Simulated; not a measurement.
# Calculations on CH4BF

### Relaxation

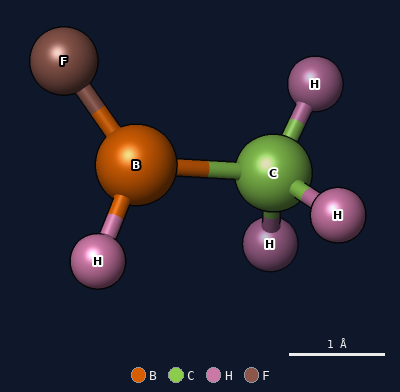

This is the input geometry for a relaxation of CH₄BF. A ball-and-stick model, seen at a tilt.

The run was meant to prepare an end point of a later path (reaction) calculation, from a guessed geometry; whether the relaxed structure still is that end point isn't judged here.

Computed with an electronic-structure code, RKS PBE/def2-SVP.

Input file:
```yaml
crystal:
  periodic: [false, false, false]
  atoms:
    - { symbol: B, position_ang: [0.408501, 0.003666, 0.031757] }
    - { symbol: C, position_ang: [0.780447, -0.021857, 1.558531] }
    - { symbol: H, position_ang: [-0.037805, -0.227701, 2.276479] }
    - { symbol: H, position_ang: [1.59916, -0.758767, 1.711058] }
    - { symbol: H, position_ang: [1.233555, 0.964724, 1.809826] }
    - { symbol: H, position_ang: [1.331138, 0.148352, -0.707303] }
    - { symbol: F, position_ang: [-0.829095, -0.108418, -0.450048] }
basis:
  gaussian: { orbitals: def2-SVP }
hamiltonian:
  xc: pbe
relax:
  f_tol: 0.03
  max_steps: 50
```

Run as
```bash
dft run input.yaml --threads 1 --pin off --max-ram 2048MiB --backend cpu --events-out ev --progress --plain --runs-dir out
```

> Predict the outcome.

The largest move after the best rigid fit is that of H6, 0.13 Å. By element the largest moves are H 0.13 Å, F 0.07 Å, B 0.05 Å, C 0.01 Å. Some distances before and after: B1–H6 1.191 → 1.223 Å, B1–C2 1.572 → 1.563 Å, B1–F7 1.333 → 1.337 Å. Among the angles between lasting bonds that change: C2–B1–H6 114.9° → 123.3°, H6–B1–F7 120.3° → 115.8°, C2–B1–F7 124.7° → 120.8°. After 4 accepted moves (5 points after the start) the energy has fallen by 5.67 kJ/mol. The largest force component goes from 0.92 to 0.0077 eV/Å. The line search rejected the trial step at point 4 of the run, counted from 0.

History of the run:

```tsv
step	E − E(0), kJ/mol	largest force component, eV/Å	note
0	0.00	0.9231	
1	-4.75	0.3863	
2	-5.41	0.2364	
3	-5.45	0.2246	
4	-5.38	0.2487	rejected
5	-5.67	0.0077
```

The structure at the end:

```xyz
7

B     0.4537    0.0111    0.0405
C     0.7904   -0.0184    1.5661
H    -0.0780   -0.2165    2.2236
H     1.5833   -0.7718    1.7649
H     1.2452    0.9561    1.8531
H     1.2969    0.1717   -0.8313
F    -0.8056   -0.1322   -0.3865
```

After the run, drawn alike:

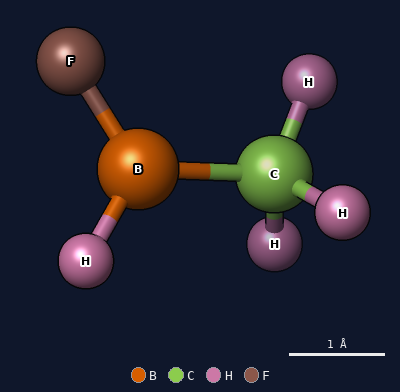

### Relaxation

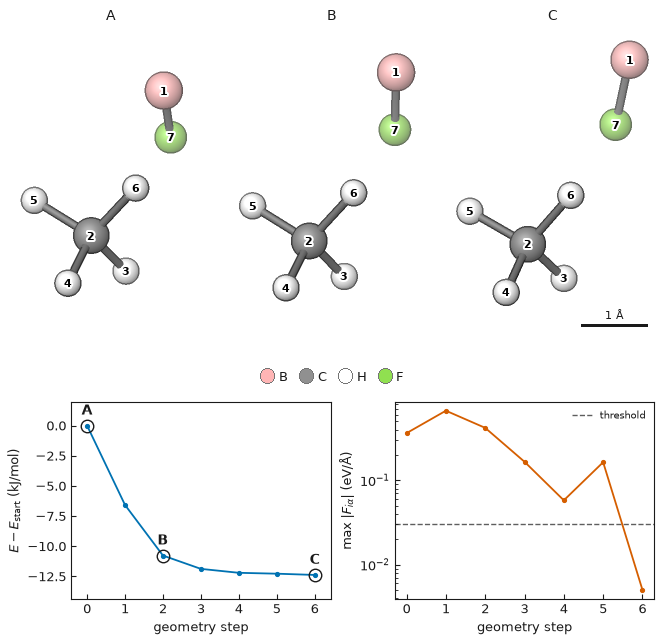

Frames of a relaxation of CH4BF, marked on the history of the run. Style: ball-and-stick. Shown from a free direction.

The run was meant to prepare an end point of a later path (reaction) calculation, from a guessed geometry; whether the relaxed structure still is that end point isn't judged here.

Method: RKS PBE/def2-SVP.

The input:
```yaml
crystal:
  periodic: [false, false, false]
  atoms:
    - { symbol: B, position_ang: [-0.268003, 0.407697, -0.873102] }
    - { symbol: C, position_ang: [1.213387, -0.104571, 1.464556] }
    - { symbol: H, position_ang: [0.316307, -0.702923, 1.709126] }
    - { symbol: H, position_ang: [2.010396, -0.331921, 2.200669] }
    - { symbol: H, position_ang: [0.974837, 0.974541, 1.516427] }
    - { symbol: H, position_ang: [1.574823, -0.35214, 0.447058] }
    - { symbol: F, position_ang: [-1.335847, 0.109317, -0.234434] }
basis:
  gaussian: { orbitals: def2-SVP }
hamiltonian:
  xc: pbe
relax:
  f_tol: 0.03
  max_steps: 50
```

Launched with:
```bash
dft run input.yaml --threads 1 --pin off --max-ram 2048MiB --backend cpu --events-out ev --progress --plain --runs-dir out
```

What happens along the run?

The largest move after the best rigid fit is that of B1, 0.72 Å. By element the largest moves are B 0.72 Å, F 0.23 Å, H 0.22 Å, C 0.19 Å. Among the contacts that change: B1–F7 1.280 → 1.275 Å. After 6 geometry steps the energy has fallen by 12.4 kJ/mol. Largest force component: 0.36 eV/Å at the start, 0.005 eV/Å at the end. From step 0 to 2: B1 moves most (0.39 Å), energy −10.8 kJ/mol. From step 2 to 6: B1 moves most (0.33 Å), energy −1.61 kJ/mol.

```tsv
step	E − E(0), kJ/mol	largest force component, eV/Å
0	0.00	0.3637
1	-6.58	0.6710
2	-10.77	0.4199
3	-11.87	0.1662
4	-12.20	0.0580
5	-12.27	0.1642
6	-12.37	0.0050
```

Limits of the set-up: the start holds two separate molecules, 2.4 Å apart at their closest, whose relative position is a soft coordinate and is computed without a dispersion correction.

### Path

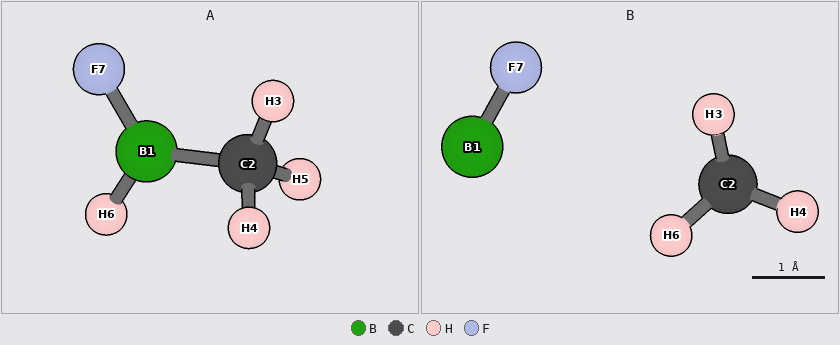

The two relaxed end points of a path for CH4BF. The picture is a ball-and-stick view, seen at a tilt.

All numbers below come from RKS PBE/def2-SVP.

Settings: 5 movable images; climbing image; force threshold 0.05 eV/Å; iteration limit 60.

Start:
```xyz
7

B     0.4539    0.0110    0.0405
C     0.7902   -0.0183    1.5661
H    -0.0782   -0.2164    2.2235
H     1.5832   -0.7716    1.7651
H     1.2449    0.9563    1.8531
H     1.2972    0.1716   -0.8312
F    -0.8053   -0.1325   -0.3868
```

End:
```xyz
7

B    -0.6091    0.4454   -1.4883
C     1.2970   -0.1475    1.6422
H     0.3507   -0.6851    1.8385
H     2.0456   -0.4291    2.4057
H     1.1185    0.9431    1.6880
H     1.6762   -0.4181    0.6386
F    -1.3928    0.2912   -0.4945
```

> Predict the minimum-energy path and its barrier.

Forward barrier 4.21 eV, backward barrier 1.73 eV, with image 3 at the top; the reaction energy is +2.48 eV. Breaking: B1–C2 (1.56 → 2.05 at the top → 3.71 Å), B1–H6 (1.22 → 1.24 at the top → 3.24 Å). Forming: C2–H6 (2.46 → 1.54 at the top → 1.11 Å). The band is converged. At the top, the vibrational analysis gives one imaginary mode (1403i cm⁻¹), as a transition state must have.

Energies of the converged images:

```csv
image,path (Å),E (eV)
0,0.00,0.000
1,0.70,0.011
2,1.39,0.994
3,2.09,4.209
4,2.79,2.779
5,3.49,2.501
6,4.19,2.481
```

The geometry at the top of the path:

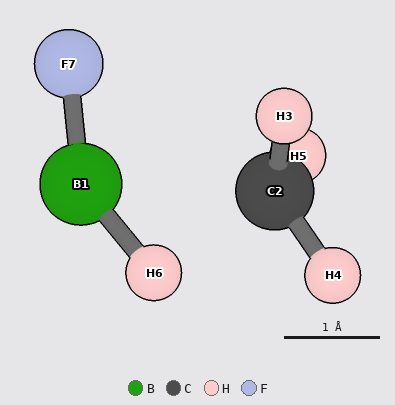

Wall time of the runs: PBE/def2-SVP relaxation (2 runs, 7 atoms), 8.6 to 9.6 s each; PBE/def2-SVP vibrational analysis, 30 s; PBE/def2-SVP path search (7 atoms), 1.8 min. They ran on one thread of Arm Neoverse V1. The times give a sense of scale, and aren't a controlled comparison. The hosts were shared, and the program was a development build.
